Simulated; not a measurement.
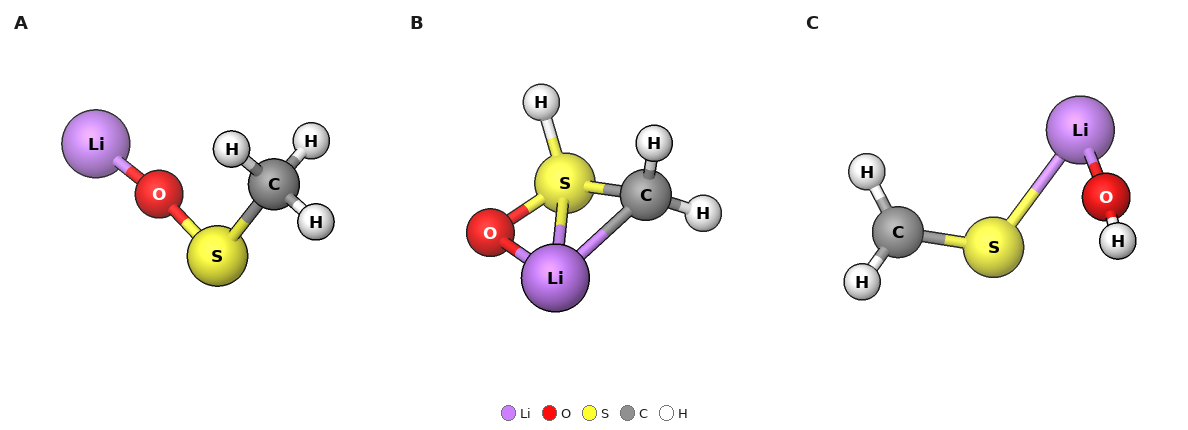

3 stationary structures of one formula. Geometries: PBE0-D4/def2-TZVP. Electronic energies: ωB97M-V/def2-TZVPP, without zero-point energy. No frequency run is at hand to confirm each as a minimum. Each is one conformer, not always the lowest.

**Which structure is the most stable?**

A is lowest (Cs); C lies 0.391 eV above it (C1), B lies 0.898 eV above it (C1).

Run times: 3 timed runs behind this (wB97M-V/def2-TZVPP; inputs of 7 atoms) took 9 to 10 s of wall time each, on 2 threads of Arm Neoverse V1. The hosts were shared, and the program was a development build.
